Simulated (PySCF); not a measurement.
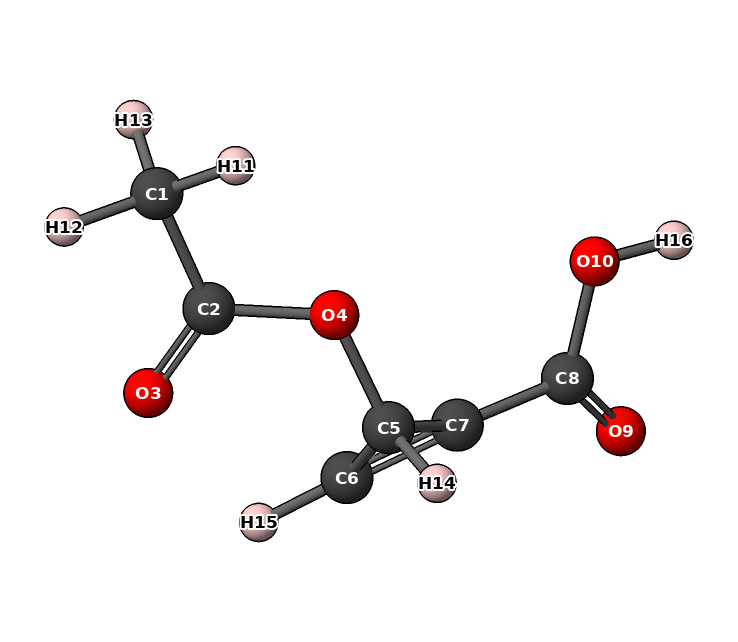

The questions are on isotropic NMR shieldings of the C atoms. Geometry: a frame of a GFN2-xTB molecular-dynamics simulation, not a minimum. Method: GIAO PBE0/pcSseg-1 NMR shielding, non-relativistic, gas phase (PySCF 2.14.0).

### Which C atom is the most shielded (lowest chemical shift)?

C1 (160.9 ppm).

### Which C atom is the least shielded (highest chemical shift)?

C2 (5.5 ppm).

### How wide is the range of C shifts?

155.4 ppm.

List the isotropic NMR shieldings of the C atoms.

| atom | σ (ppm) |
| --- | --- |
| C1 | 160.9 |
| C2 | 5.5 |
| C5 | 131.6 |
| C6 | 45.0 |
| C7 | 64.8 |
| C8 | 18.4 |

Cost: the PBE0/pcSseg-1 NMR shielding run behind this (16 atoms in its input) took 77 s of wall time on one thread (processor not recorded).
